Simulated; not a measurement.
# Rings in amorphous carbon

Amorphous carbon at 3.18 g/cm³. The cell comes from a melt at 6000 K, run with Tersoff's potential (1989) and cooled to 300 K at 100 K/ps, then annealed at 1500 K for 20 ps. After that the atoms were relaxed with r²SCAN in the fixed cell. At this density r²SCAN finds a pressure of 3.1 GPa: the cell would rather grow.

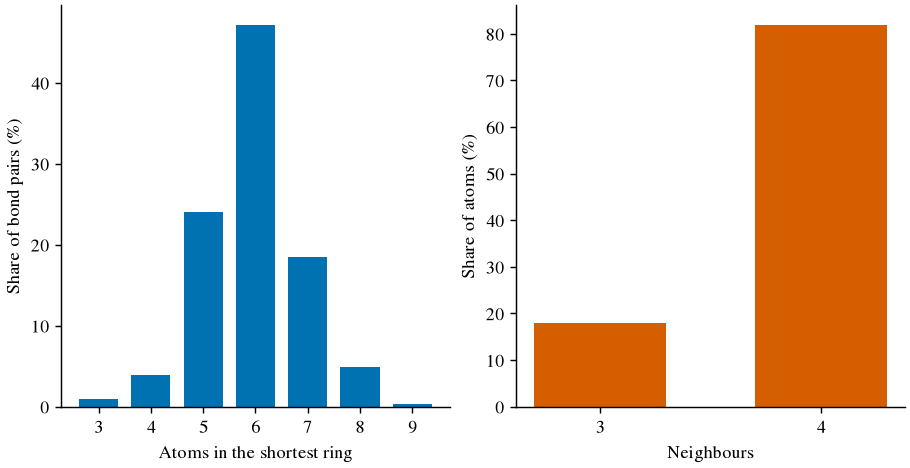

For every two bonds that meet at an atom, the left panel takes the smallest closed loop of bonds that runs through both. In crystalline diamond and in graphite this is always a ring of six. Here 47 % of the pairs close in six atoms, 24 % in five and 18 % in seven. 82 % of the atoms have four neighbours and 18 % three.

Values given without a source come from calculations.

Cost of the run (relaxation of atoms, r2SCAN, C, 111 atoms, k-mesh 2×2×2, cutoff 500 eV): 16 min of wall time on 8 threads of Arm Neoverse V1, shared host.
